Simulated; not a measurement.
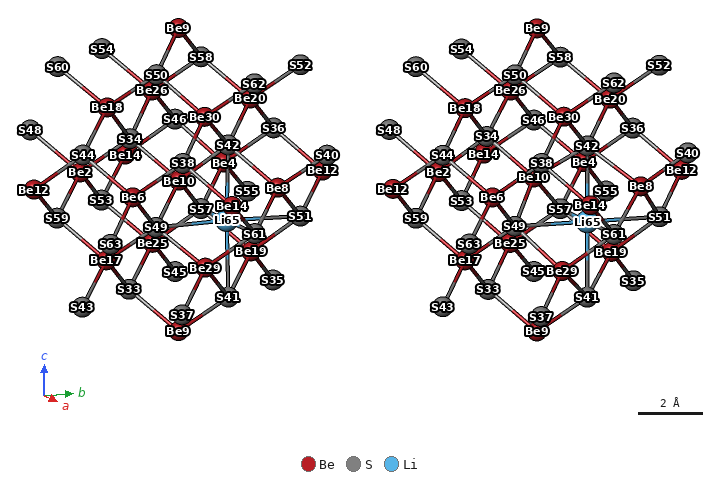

Two geometries of a defect cell of composition Be32S32Li, drawn at one scale. One is the start of a relaxation, the other its converged end. The picture is a ball-and-stick view of the atoms within 5.8 Å of the atom that moves most (axes of the cell of the calculation (origin shifted)), seen slightly off an axis.

Computed with an electronic-structure code, DFT, PBEsol, PAW, plane waves. Settings: plane-wave cutoff 420 eV; k-point mesh 1 × 1 × 1; mesh shifted by (0.25, 0.25, 0.25); collinear spin; atoms relaxed in a fixed cell; force threshold 0.03 eV/Å; at most 80 steps.

Which of the two is the end point?

Answer. The right one is the relaxed one. Over 5 geometry steps the energy falls by 1.037 eV per cell of the calculation. The largest force component goes from 1.5 to 0.021 eV/Å. The atom that moves furthest is Be10 (0.18 Å roughly along [−1 −1 1]). Largest moves by element: Be 0.18 Å, S 0.10 Å, Li 0.07 Å. The lattice vectors keep their values. Some distances before and after: Be10–Li65 2.004 → 2.242 Å, Be29–Li65 2.096 → 2.244 Å, Be8–Li65 2.111 → 2.239 Å, Be19–Li65 2.131 → 2.243 Å. Bond angles that change, for instance: Be10–S57–Be19 105.6° → 117.1°, Be8–S42–Be10 107.6° → 116.2°, Be10–S49–Be29 108.6° → 117.1°.

Run time: the PBEsol relaxation behind this (65 atoms in its input) took 4.5 s (wall time) on one NVIDIA GB200 GPU, with 8 threads of Arm Neoverse V2. Command: `dft run in.yaml --threads 8 --pin off --max-ram 118750MiB --runs-dir r --events-out ev --progress --plain --backend cuda --devices 0, --max-vram 170GiB`. The host was shared, and the program was a development build.
